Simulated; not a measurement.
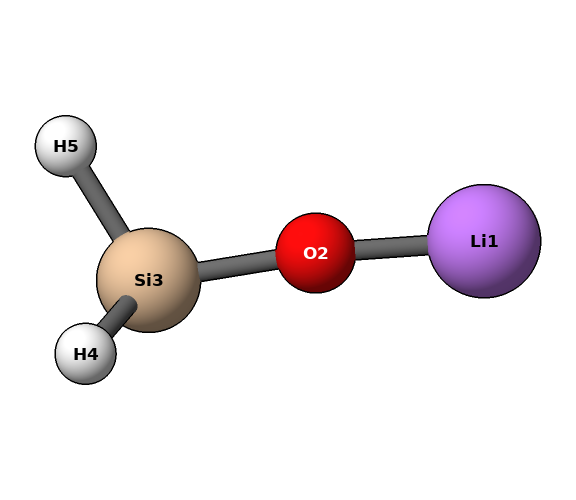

The questions are on Mulliken charges. Charge 0, doublet. Computed geometry: PBE-D4/def2-SVP optimisation. No frequency run is at hand to confirm it as a minimum. Properties computed with UKS PBE-D4/def2-SVP.

Which atom carries the highest charge (most positive or least negative)?

Li1 (0.61 e).

And the lowest?

O2 (−0.64 e).

List the Mulliken charges.

| atom | value (e) |
| --- | --- |
| Li1 | 0.61 |
| O2 | −0.64 |
| Si3 | 0.27 |
| H4 | −0.12 |
| H5 | −0.12 |

Mulliken values depend strongly on the basis set and can even reverse the polarity of a bond.

Timing: the run behind this (5 atoms in its input) needed 52 s on 2 threads of Arm Neoverse V2. The host was shared, and the program was a development build.
